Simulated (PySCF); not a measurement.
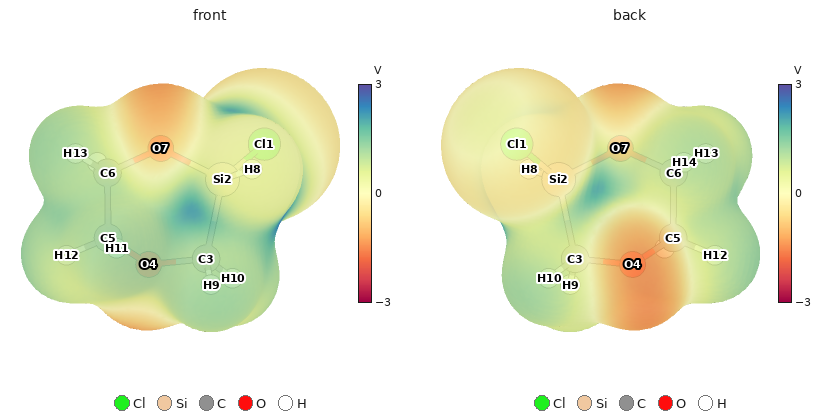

*C₃H₇ClO₂Si. The molecular electrostatic potential painted on the density surface at 0.004 e/bohr³, seen from the front and from behind; red is negative and blue positive.*

Geometry: GFN2-xTB.

Method: B3LYP/def2-SVPD, SCF density, gas phase in PySCF.

```yaml
atoms:
  - { symbol: Cl, position_ang: [2.7480, 1.2930, -0.9896] }
  - { symbol: Si, position_ang: [1.5060, 0.4207, 0.3227] }
  - { symbol: C, position_ang: [0.8203, -1.2362, -0.3503] }
  - { symbol: O, position_ang: [-0.4744, -1.0213, -0.9105] }
  - { symbol: C, position_ang: [-1.3617, -0.3808, -0.0335] }
  - { symbol: C, position_ang: [-1.0822, 1.1178, 0.0773] }
  - { symbol: O, position_ang: [0.2112, 1.3667, 0.5689] }
  - { symbol: H, position_ang: [2.1151, 0.3027, 1.6374] }
  - { symbol: H, position_ang: [0.7438, -1.9968, 0.4393] }
  - { symbol: H, position_ang: [1.4094, -1.6626, -1.1622] }
  - { symbol: H, position_ang: [-1.3036, -0.8353, 0.9666] }
  - { symbol: H, position_ang: [-2.3621, -0.5328, -0.4449] }
  - { symbol: H, position_ang: [-1.7899, 1.5853, 0.7676] }
  - { symbol: H, position_ang: [-1.1805, 1.5792, -0.9109] }
```

Q: Describe the electrostatic potential map.

A: The most negative region (about −1.4 V) lies over O4, the most positive (about +2.2 V) over Si2. Cl1 shows a σ-hole: about +0.3 V at the tip opposite its bond, against about −0.4 V on its flanks. O4 is a likely acceptor of a hydrogen bond.

Q: How polar is the molecule by this calculation?

A: Its dipole moment is 2.01 D.

Cost: the TDDFT B3LYP/def2-SVPD run behind this (14 atoms in its input) took 28 s on one thread of Intel Xeon 6975P-C, with a peak memory of 0.84 GiB. The host was shared with other jobs.
